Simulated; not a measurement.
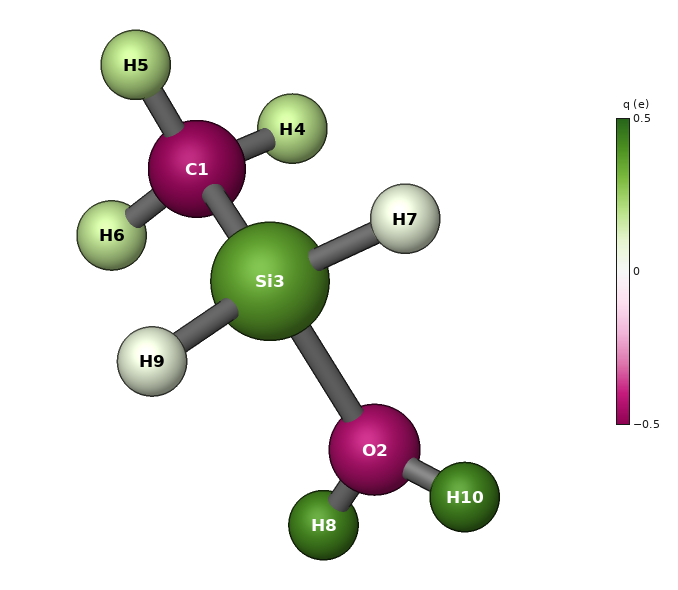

Atoms are coloured by their Mulliken charges. Charge +1, singlet. Computed geometry: PBE0-D4/def2-TZVP optimisation. No frequency run is at hand to confirm it as a minimum. Properties computed with RKS PBE0-D4/def2-TZVP.

Q: Which atom carries the highest charge (most positive or least negative)?

A: H8, H10 (0.42 e).

Q: And the lowest?

A: C1 (−0.48 e).

Give the Mulliken charges atom by atom.

| atom | value (e) |
| --- | --- |
| C1 | −0.48 |
| O2 | −0.45 |
| Si3 | 0.36 |
| H4 | 0.19 |
| H5 | 0.20 |
| H6 | 0.18 |
| H7 | 0.07 |
| H8 | 0.42 |
| H9 | 0.07 |
| H10 | 0.42 |

Mulliken values depend strongly on the basis set and can even reverse the polarity of a bond.

Timing: the PBE0-D4/def2-TZVP run behind this (10 atoms in its input) took 27 s of wall time on 2 threads of Arm Neoverse V1. The host was shared with other jobs. The program was a development build.
